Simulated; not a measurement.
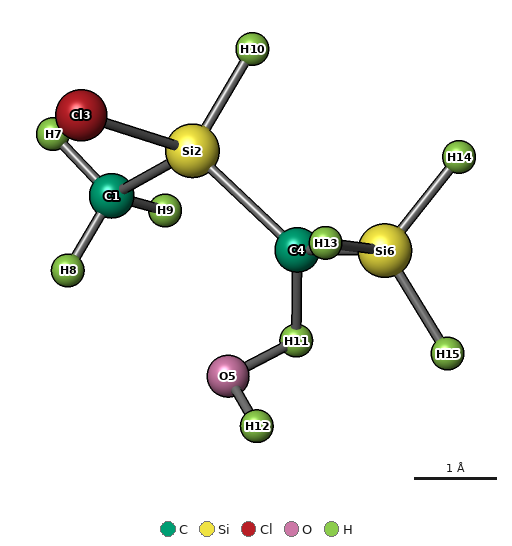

The input geometry (ball-and-stick view, seen at a tilt; atoms are numbered from 1 in the order of the input). Bond lengths as drawn: Cl–Si 2.09 Å, C–H 1.08 to 1.32 Å, C–Si 1.85 to 1.87 Å, H–O 0.95 to 1.12 Å and H–Si 1.47 to 1.48 Å.

# C2H9ClOSi2: molecular dynamics (part 1 of 4)

The run: molecular dynamics of C2H9ClOSi2. Method and program: RHF/6-31G*.

It belongs to a series of runs on one base structure; here: dynamics from the highest image of the converged band. Figures and captions count atoms from 1; the log counts them from 0 in places.

**Input**
```yaml
crystal:
  periodic: [false, false, false]
  atoms:
    - { symbol: C, position_ang: [-2.454348, 0.412175, 0.133308] }
    - { symbol: Si, position_ang: [-0.687121, 0.922654, 0.483727] }
    - { symbol: Cl, position_ang: [-0.41123, 0.815339, 2.555682] }
    - { symbol: C, position_ang: [0.56036, -0.059449, -0.457123] }
    - { symbol: O, position_ang: [-0.04322, -1.718625, -0.310082] }
    - { symbol: Si, position_ang: [2.415804, -0.077634, -0.296823] }
    - { symbol: H, position_ang: [-3.151669, 1.0356, 0.683862] }
    - { symbol: H, position_ang: [-2.624079, -0.619678, 0.421319] }
    - { symbol: H, position_ang: [-2.674777, 0.509932, -0.926083] }
    - { symbol: H, position_ang: [-0.42273, 2.32362, 0.117418] }
    - { symbol: H, position_ang: [0.030167, -1.026025, -1.185791] }
    - { symbol: H, position_ang: [0.681285, -2.335725, -0.330771] }
    - { symbol: H, position_ang: [2.923037, -0.340717, 1.065268] }
    - { symbol: H, position_ang: [2.879623, 1.246143, -0.748619] }
    - { symbol: H, position_ang: [2.956998, -1.138309, -1.175893] }
basis:
  gaussian: { orbitals: "6-31G*" }
hamiltonian:
  xc: hf
md:
  timestep: 0.5
  n_steps: 200
  ensemble: nve
  temperature: 300.0
  initial_velocities: maxwell_boltzmann
  seed: 12159
```

Hardware: 2 threads of AMD EPYC (Zen 3), 16 GiB of memory available, shared host.

Launched with:
```bash
dft run input.yaml --threads 2 --pin off --max-ram 3072MiB --backend cpu --events-out ev --progress --plain --runs-dir out
```

**Output**
```
Engine: dft, x86_64-unknown-linux-gnu
Functional definition: HF
  exchange = exact_x
  correlation = 0
1312 factors; integrals over basis functions are off by at most 6.6e-4 eV
mean field evaluation 1: about -32461.3812 eV, gradient 3.2e1 eV
mean field evaluation 2: about -32461.4838 eV, gradient 3.2e1 eV
mean field evaluation 4: about -32464.5379 eV, gradient 5.3e0 eV
mean field evaluation 8: about -32464.6224 eV, gradient 1.6e-1 eV
mean field -32464.62280557 eV, -1193.0528827929 hartree, gradient 2.4e-5 eV, S^2 0.000000; 0 other end points of the search recorded, 0 dependent functions left out
the calculation of the forces begins
reference -32464.62280557 eV, -1193.0528827929 hartree; 37, 37 occupied and 83, 83 virtual orbitals, 1312 factors
md step     0: t =     0.00 fs  T =   300.0 K  F+E_penalty+E_count = -32464.62280557 eV  E_kin = 0.504114 eV  conserved = -32464.11869157 eV  (39 SCF iters)
these checks for a lower state are left out or cut short: starts, cluster_reference, orbital_swaps, neighbouring_geometries, increment
1312 factors; integrals over basis functions are off by at most 6.7e-4 eV
mean field evaluation 16: about -32464.6182 eV, gradient 3.1e-4 eV
mean field -32464.61819959 eV, -1193.0527135264 hartree, gradient 2.7e-5 eV, S^2 0.000000; 0 other end points of the search recorded, 0 dependent functions left out
the calculation of the forces begins
reference -32464.61819959 eV, -1193.0527135264 hartree; 37, 37 occupied and 83, 83 virtual orbitals, 1312 factors
md step     1: t =     0.50 fs  T =   297.3 K  F+E_penalty+E_count = -32464.61819959 eV  E_kin = 0.499579 eV  conserved = -32464.11862059 eV  (40 SCF iters)
[... from here on the SCF iterations and repeated set-up lines of each step are left out, up to the last step ...]
md step     2: t =     1.00 fs  T =   288.9 K  F+E_penalty+E_count = -32464.60383103 eV  E_kin = 0.485382 eV  conserved = -32464.11844914 eV  (39 SCF iters)
md step     3: t =     1.50 fs  T =   276.2 K  F+E_penalty+E_count = -32464.58236103 eV  E_kin = 0.464131 eV  conserved = -32464.11823022 eV  (39 SCF iters)
md step     4: t =     2.00 fs  T =   261.4 K  F+E_penalty+E_count = -32464.55722757 eV  E_kin = 0.439208 eV  conserved = -32464.11801990 eV  (40 SCF iters)
md step     5: t =     2.50 fs  T =   246.3 K  F+E_penalty+E_count = -32464.53175869 eV  E_kin = 0.413897 eV  conserved = -32464.11786173 eV  (32 SCF iters)
md step     6: t =     3.00 fs  T =   232.5 K  F+E_penalty+E_count = -32464.50847526 eV  E_kin = 0.390697 eV  conserved = -32464.11777809 eV  (33 SCF iters)
md step     7: t =     3.50 fs  T =   220.8 K  F+E_penalty+E_count = -32464.48872927 eV  E_kin = 0.370960 eV  conserved = -32464.11776903 eV  (33 SCF iters)
md step     8: t =     4.00 fs  T =   211.2 K  F+E_penalty+E_count = -32464.47269643 eV  E_kin = 0.354880 eV  conserved = -32464.11781682 eV  (32 SCF iters)
md step     9: t =     4.50 fs  T =   203.4 K  F+E_penalty+E_count = -32464.45965349 eV  E_kin = 0.341761 eV  conserved = -32464.11789299 eV  (33 SCF iters)
md step    10: t =     5.00 fs  T =   196.7 K  F+E_penalty+E_count = -32464.44843265 eV  E_kin = 0.330467 eV  conserved = -32464.11796515 eV  (34 SCF iters)
md step    11: t =     5.50 fs  T =   190.4 K  F+E_penalty+E_count = -32464.43793477 eV  E_kin = 0.319929 eV  conserved = -32464.11800531 eV  (33 SCF iters)
md step    12: t =     6.00 fs  T =   184.2 K  F+E_penalty+E_count = -32464.42756723 eV  E_kin = 0.309568 eV  conserved = -32464.11799881 eV  (34 SCF iters)
md step    13: t =     6.50 fs  T =   178.2 K  F+E_penalty+E_count = -32464.41746451 eV  E_kin = 0.299513 eV  conserved = -32464.11795129 eV  (34 SCF iters)
md step    14: t =     7.00 fs  T =   172.9 K  F+E_penalty+E_count = -32464.40839004 eV  E_kin = 0.290502 eV  conserved = -32464.11788839 eV  (34 SCF iters)
md step    15: t =     7.50 fs  T =   168.7 K  F+E_penalty+E_count = -32464.40133705 eV  E_kin = 0.283493 eV  conserved = -32464.11784366 eV  (34 SCF iters)
md step    16: t =     8.00 fs  T =   166.1 K  F+E_penalty+E_count = -32464.39701383 eV  E_kin = 0.279174 eV  conserved = -32464.11784023 eV  (33 SCF iters)
md step    17: t =     8.50 fs  T =   165.2 K  F+E_penalty+E_count = -32464.39549293 eV  E_kin = 0.277617 eV  conserved = -32464.11787590 eV  (33 SCF iters)
md step    18: t =     9.00 fs  T =   165.6 K  F+E_penalty+E_count = -32464.39623623 eV  E_kin = 0.278310 eV  conserved = -32464.11792574 eV  (35 SCF iters)
md step    19: t =     9.50 fs  T =   166.9 K  F+E_penalty+E_count = -32464.39847513 eV  E_kin = 0.280520 eV  conserved = -32464.11795485 eV  (35 SCF iters)
md step    20: t =    10.00 fs  T =   168.9 K  F+E_penalty+E_count = -32464.40173055 eV  E_kin = 0.283791 eV  conserved = -32464.11793959 eV  (34 SCF iters)
md step    21: t =    10.50 fs  T =   171.6 K  F+E_penalty+E_count = -32464.40619207 eV  E_kin = 0.288318 eV  conserved = -32464.11787415 eV  (43 SCF iters)
md step    22: t =    11.00 fs  T =   175.6 K  F+E_penalty+E_count = -32464.41282894 eV  E_kin = 0.295062 eV  conserved = -32464.11776699 eV  (43 SCF iters)
md step    23: t =    11.50 fs  T =   181.9 K  F+E_penalty+E_count = -32464.42328095 eV  E_kin = 0.305650 eV  conserved = -32464.11763070 eV  (42 SCF iters)
md step    24: t =    12.00 fs  T =   191.7 K  F+E_penalty+E_count = -32464.43968038 eV  E_kin = 0.322207 eV  conserved = -32464.11747324 eV  (42 SCF iters)
md step    25: t =    12.50 fs  T =   206.6 K  F+E_penalty+E_count = -32464.46453813 eV  E_kin = 0.347243 eV  conserved = -32464.11729527 eV  (42 SCF iters)
md step    26: t =    13.00 fs  T =   228.3 K  F+E_penalty+E_count = -32464.50073614 eV  E_kin = 0.383640 eV  conserved = -32464.11709619 eV  (41 SCF iters)
md step    27: t =    13.50 fs  T =   258.7 K  F+E_penalty+E_count = -32464.55156124 eV  E_kin = 0.434677 eV  conserved = -32464.11688457 eV  (41 SCF iters)
md step    28: t =    14.00 fs  T =   299.9 K  F+E_penalty+E_count = -32464.62063621 eV  E_kin = 0.503947 eV  conserved = -32464.11668894 eV  (41 SCF iters)
md step    29: t =    14.50 fs  T =   354.1 K  F+E_penalty+E_count = -32464.71157302 eV  E_kin = 0.595007 eV  conserved = -32464.11656595 eV  (41 SCF iters)
md step    30: t =    15.00 fs  T =   422.9 K  F+E_penalty+E_count = -32464.82722847 eV  E_kin = 0.710639 eV  conserved = -32464.11658977 eV  (41 SCF iters)
md step    31: t =    15.50 fs  T =   506.9 K  F+E_penalty+E_count = -32464.96868119 eV  E_kin = 0.851868 eV  conserved = -32464.11681361 eV  (41 SCF iters)
md step    32: t =    16.00 fs  T =   605.3 K  F+E_penalty+E_count = -32465.13441208 eV  E_kin = 1.017191 eV  conserved = -32464.11722097 eV  (39 SCF iters)
md step    33: t =    16.50 fs  T =   715.7 K  F+E_penalty+E_count = -32465.32032737 eV  E_kin = 1.202610 eV  conserved = -32464.11771769 eV  (39 SCF iters)
md step    34: t =    17.00 fs  T =   834.7 K  F+E_penalty+E_count = -32465.52075548 eV  E_kin = 1.402546 eV  conserved = -32464.11820978 eV  (38 SCF iters)
md step    35: t =    17.50 fs  T =   958.6 K  F+E_penalty+E_count = -32465.72947901 eV  E_kin = 1.610754 eV  conserved = -32464.11872483 eV  (38 SCF iters)
md step    36: t =    18.00 fs  T =  1083.1 K  F+E_penalty+E_count = -32465.93937515 eV  E_kin = 1.819945 eV  conserved = -32464.11943052 eV  (38 SCF iters)
md step    37: t =    18.50 fs  T =  1202.2 K  F+E_penalty+E_count = -32466.14054313 eV  E_kin = 2.020080 eV  conserved = -32464.12046335 eV  (37 SCF iters)
md step    38: t =    19.00 fs  T =  1307.7 K  F+E_penalty+E_count = -32466.31907012 eV  E_kin = 2.197358 eV  conserved = -32464.12171246 eV  (38 SCF iters)
md step    39: t =    19.50 fs  T =  1390.2 K  F+E_penalty+E_count = -32466.45895279 eV  E_kin = 2.336132 eV  conserved = -32464.12282109 eV  (38 SCF iters)
md step    40: t =    20.00 fs  T =  1442.2 K  F+E_penalty+E_count = -32466.54693301 eV  E_kin = 2.423505 eV  conserved = -32464.12342765 eV  (38 SCF iters)
md step    41: t =    20.50 fs  T =  1460.2 K  F+E_penalty+E_count = -32466.57712704 eV  E_kin = 2.453735 eV  conserved = -32464.12339194 eV  (37 SCF iters)
md step    42: t =    21.00 fs  T =  1446.0 K  F+E_penalty+E_count = -32466.55261033 eV  E_kin = 2.429788 eV  conserved = -32464.12282189 eV  (37 SCF iters)
md step    43: t =    21.50 fs  T =  1405.5 K  F+E_penalty+E_count = -32466.48369556 eV  E_kin = 2.361745 eV  conserved = -32464.12195054 eV  (38 SCF iters)
md step    44: t =    22.00 fs  T =  1347.1 K  F+E_penalty+E_count = -32466.38456382 eV  E_kin = 2.263556 eV  conserved = -32464.12100755 eV  (39 SCF iters)
md step    45: t =    22.50 fs  T =  1279.4 K  F+E_penalty+E_count = -32466.27000245 eV  E_kin = 2.149849 eV  conserved = -32464.12015316 eV  (37 SCF iters)
md step    46: t =    23.00 fs  T =  1210.2 K  F+E_penalty+E_count = -32466.15314424 eV  E_kin = 2.033673 eV  conserved = -32464.11947115 eV  (38 SCF iters)
md step    47: t =    23.50 fs  T =  1145.8 K  F+E_penalty+E_count = -32466.04430602 eV  E_kin = 1.925316 eV  conserved = -32464.11899024 eV  (36 SCF iters)
md step    48: t =    24.00 fs  T =  1090.2 K  F+E_penalty+E_count = -32465.95064833 eV  E_kin = 1.831946 eV  conserved = -32464.11870251 eV  (37 SCF iters)
md step    49: t =    24.50 fs  T =  1046.1 K  F+E_penalty+E_count = -32465.87636013 eV  E_kin = 1.757780 eV  conserved = -32464.11858050 eV  (37 SCF iters)
md step    50: t =    25.00 fs  T =  1014.4 K  F+E_penalty+E_count = -32465.82314452 eV  E_kin = 1.704560 eV  conserved = -32464.11858406 eV  (37 SCF iters)
md step    51: t =    25.50 fs  T =   995.1 K  F+E_penalty+E_count = -32465.79087556 eV  E_kin = 1.672205 eV  conserved = -32464.11867016 eV  (37 SCF iters)
md step    52: t =    26.00 fs  T =   987.6 K  F+E_penalty+E_count = -32465.77828765 eV  E_kin = 1.659483 eV  conserved = -32464.11880504 eV  (37 SCF iters)
md step    53: t =    26.50 fs  T =   990.6 K  F+E_penalty+E_count = -32465.78350499 eV  E_kin = 1.664521 eV  conserved = -32464.11898437 eV  (37 SCF iters)
md step    54: t =    27.00 fs  T =  1002.7 K  F+E_penalty+E_count = -32465.80413022 eV  E_kin = 1.684877 eV  conserved = -32464.11925356 eV  (37 SCF iters)
md step    55: t =    27.50 fs  T =  1021.7 K  F+E_penalty+E_count = -32465.83661426 eV  E_kin = 1.716895 eV  conserved = -32464.11971950 eV  (36 SCF iters)
md step    56: t =    28.00 fs  T =  1044.0 K  F+E_penalty+E_count = -32465.87483976 eV  E_kin = 1.754323 eV  conserved = -32464.12051655 eV  (35 SCF iters)
md step    57: t =    28.50 fs  T =  1063.4 K  F+E_penalty+E_count = -32465.90855554 eV  E_kin = 1.786875 eV  conserved = -32464.12168059 eV  (35 SCF iters)
md step    58: t =    29.00 fs  T =  1071.7 K  F+E_penalty+E_count = -32465.92372770 eV  E_kin = 1.800859 eV  conserved = -32464.12286875 eV  (35 SCF iters)
md step    59: t =    29.50 fs  T =  1062.7 K  F+E_penalty+E_count = -32465.90883661 eV  E_kin = 1.785806 eV  conserved = -32464.12303057 eV  (35 SCF iters)
md step    60: t =    30.00 fs  T =  1041.5 K  F+E_penalty+E_count = -32465.87084622 eV  E_kin = 1.750169 eV  conserved = -32464.12067747 eV  (35 SCF iters)
md step    61: t =    30.50 fs  T =  1034.7 K  F+E_penalty+E_count = -32465.85451613 eV  E_kin = 1.738728 eV  conserved = -32464.11578799 eV  (34 SCF iters)
md step    62: t =    31.00 fs  T =  1085.9 K  F+E_penalty+E_count = -32465.93684659 eV  E_kin = 1.824655 eV  conserved = -32464.11219159 eV  (35 SCF iters)
md step    63: t =    31.50 fs  T =  1222.7 K  F+E_penalty+E_count = -32466.16954773 eV  E_kin = 2.054636 eV  conserved = -32464.11491149 eV  (33 SCF iters)
md step    64: t =    32.00 fs  T =  1422.0 K  F+E_penalty+E_count = -32466.51257874 eV  E_kin = 2.389556 eV  conserved = -32464.12302259 eV  (33 SCF iters)
md step    65: t =    32.50 fs  T =  1618.2 K  F+E_penalty+E_count = -32466.84939779 eV  E_kin = 2.719156 eV  conserved = -32464.13024209 eV  (33 SCF iters)
md step    66: t =    33.00 fs  T =  1749.7 K  F+E_penalty+E_count = -32467.07283003 eV  E_kin = 2.940144 eV  conserved = -32464.13268592 eV  (35 SCF iters)
md step    67: t =    33.50 fs  T =  1791.4 K  F+E_penalty+E_count = -32467.14134733 eV  E_kin = 3.010220 eV  conserved = -32464.13112717 eV  (33 SCF iters)
md step    68: t =    34.00 fs  T =  1751.9 K  F+E_penalty+E_count = -32467.07170019 eV  E_kin = 2.943791 eV  conserved = -32464.12790935 eV  (32 SCF iters)
md step    69: t =    34.50 fs  T =  1655.5 K  F+E_penalty+E_count = -32466.90663363 eV  E_kin = 2.781946 eV  conserved = -32464.12468733 eV  (33 SCF iters)
md step    70: t =    35.00 fs  T =  1528.4 K  F+E_penalty+E_count = -32466.69045613 eV  E_kin = 2.568312 eV  conserved = -32464.12214437 eV  (33 SCF iters)
md step    71: t =    35.50 fs  T =  1391.3 K  F+E_penalty+E_count = -32466.45835157 eV  E_kin = 2.337958 eV  conserved = -32464.12039406 eV  (33 SCF iters)
md step    72: t =    36.00 fs  T =  1258.6 K  F+E_penalty+E_count = -32466.23431561 eV  E_kin = 2.114998 eV  conserved = -32464.11931749 eV  (33 SCF iters)
md step    73: t =    36.50 fs  T =  1139.0 K  F+E_penalty+E_count = -32466.03275500 eV  E_kin = 1.914023 eV  conserved = -32464.11873250 eV  (33 SCF iters)
md step    74: t =    37.00 fs  T =  1037.1 K  F+E_penalty+E_count = -32465.86111405 eV  E_kin = 1.742650 eV  conserved = -32464.11846410 eV  (34 SCF iters)
md step    75: t =    37.50 fs  T =   954.6 K  F+E_penalty+E_count = -32465.72241739 eV  E_kin = 1.604048 eV  conserved = -32464.11836933 eV  (33 SCF iters)
md step    76: t =    38.00 fs  T =   892.0 K  F+E_penalty+E_count = -32465.61731242 eV  E_kin = 1.498965 eV  conserved = -32464.11834788 eV  (34 SCF iters)
md step    77: t =    38.50 fs  T =   849.3 K  F+E_penalty+E_count = -32465.54548233 eV  E_kin = 1.427147 eV  conserved = -32464.11833580 eV  (34 SCF iters)
md step    78: t =    39.00 fs  T =   826.1 K  F+E_penalty+E_count = -32465.50652521 eV  E_kin = 1.388234 eV  conserved = -32464.11829105 eV  (34 SCF iters)
md step    79: t =    39.50 fs  T =   822.6 K  F+E_penalty+E_count = -32465.50053635 eV  E_kin = 1.382357 eV  conserved = -32464.11817919 eV  (33 SCF iters)
md step    80: t =    40.00 fs  T =   839.5 K  F+E_penalty+E_count = -32465.52862126 eV  E_kin = 1.410649 eV  conserved = -32464.11797215 eV  (32 SCF iters)
md step    81: t =    40.50 fs  T =   878.2 K  F+E_penalty+E_count = -32465.59334685 eV  E_kin = 1.475676 eV  conserved = -32464.11767114 eV  (33 SCF iters)
md step    82: t =    41.00 fs  T =   941.1 K  F+E_penalty+E_count = -32465.69878340 eV  E_kin = 1.581432 eV  conserved = -32464.11735137 eV  (32 SCF iters)
md step    83: t =    41.50 fs  T =  1030.9 K  F+E_penalty+E_count = -32465.84945981 eV  E_kin = 1.732234 eV  conserved = -32464.11722545 eV  (32 SCF iters)
md step    84: t =    42.00 fs  T =  1148.3 K  F+E_penalty+E_count = -32466.04730622 eV  E_kin = 1.929576 eV  conserved = -32464.11773041 eV  (33 SCF iters)
md step    85: t =    42.50 fs  T =  1288.9 K  F+E_penalty+E_count = -32466.28540413 eV  E_kin = 2.165767 eV  conserved = -32464.11963762 eV  (34 SCF iters)
md step    86: t =    43.00 fs  T =  1436.0 K  F+E_penalty+E_count = -32466.53722108 eV  E_kin = 2.413092 eV  conserved = -32464.12412893 eV  (33 SCF iters)
md step    87: t =    43.50 fs  T =  1552.6 K  F+E_penalty+E_count = -32466.74132051 eV  E_kin = 2.608931 eV  conserved = -32464.13238938 eV  (33 SCF iters)
md step    88: t =    44.00 fs  T =  1575.4 K  F+E_penalty+E_count = -32466.79047306 eV  E_kin = 2.647282 eV  conserved = -32464.14319098 eV  (34 SCF iters)
md step    89: t =    44.50 fs  T =  1438.7 K  F+E_penalty+E_count = -32466.56439888 eV  E_kin = 2.417593 eV  conserved = -32464.14680590 eV  (34 SCF iters)
md step    90: t =    45.00 fs  T =  1164.6 K  F+E_penalty+E_count = -32466.08261712 eV  E_kin = 1.956894 eV  conserved = -32464.12572276 eV  (34 SCF iters)
md step    91: t =    45.50 fs  T =   961.9 K  F+E_penalty+E_count = -32465.70925005 eV  E_kin = 1.616305 eV  conserved = -32464.09294497 eV  (35 SCF iters)
md step    92: t =    46.00 fs  T =  1068.8 K  F+E_penalty+E_count = -32465.89859988 eV  E_kin = 1.795943 eV  conserved = -32464.10265648 eV  (35 SCF iters)
md step    93: t =    46.50 fs  T =  1414.4 K  F+E_penalty+E_count = -32466.51625879 eV  E_kin = 2.376748 eV  conserved = -32464.13951113 eV  (35 SCF iters)
md step    94: t =    47.00 fs  T =  1711.1 K  F+E_penalty+E_count = -32467.02760253 eV  E_kin = 2.875262 eV  conserved = -32464.15234040 eV  (34 SCF iters)
md step    95: t =    47.50 fs  T =  1803.7 K  F+E_penalty+E_count = -32467.17473608 eV  E_kin = 3.030950 eV  conserved = -32464.14378566 eV  (34 SCF iters)
md step    96: t =    48.00 fs  T =  1718.6 K  F+E_penalty+E_count = -32467.01981162 eV  E_kin = 2.887899 eV  conserved = -32464.13191243 eV  (34 SCF iters)
md step    97: t =    48.50 fs  T =  1537.8 K  F+E_penalty+E_count = -32466.70773811 eV  E_kin = 2.584071 eV  conserved = -32464.12366718 eV  (33 SCF iters)
md step    98: t =    49.00 fs  T =  1327.1 K  F+E_penalty+E_count = -32466.34926887 eV  E_kin = 2.230109 eV  conserved = -32464.11915991 eV  (34 SCF iters)
md step    99: t =    49.50 fs  T =  1124.9 K  F+E_penalty+E_count = -32466.00726359 eV  E_kin = 1.890217 eV  conserved = -32464.11704622 eV  (34 SCF iters)
md step   100: t =    50.00 fs  T =   949.4 K  F+E_penalty+E_count = -32465.71157308 eV  E_kin = 1.595350 eV  conserved = -32464.11622327 eV  (35 SCF iters)
md step   101: t =    50.50 fs  T =   807.9 K  F+E_penalty+E_count = -32465.47366655 eV  E_kin = 1.357645 eV  conserved = -32464.11602197 eV  (35 SCF iters)
md step   102: t =    51.00 fs  T =   702.2 K  F+E_penalty+E_count = -32465.29603952 eV  E_kin = 1.179962 eV  conserved = -32464.11607789 eV  (35 SCF iters)
md step   103: t =    51.50 fs  T =   631.6 K  F+E_penalty+E_count = -32465.17750579 eV  E_kin = 1.061301 eV  conserved = -32464.11620442 eV  (36 SCF iters)
md step   104: t =    52.00 fs  T =   594.9 K  F+E_penalty+E_count = -32465.11595374 eV  E_kin = 0.999637 eV  conserved = -32464.11631652 eV  (35 SCF iters)
```

Cost: the run behind this (15 atoms in its input) took 7.4 min (wall time) on 2 threads of AMD EPYC 7R13 (Zen 3). The machine was shared, and the program was a development build.
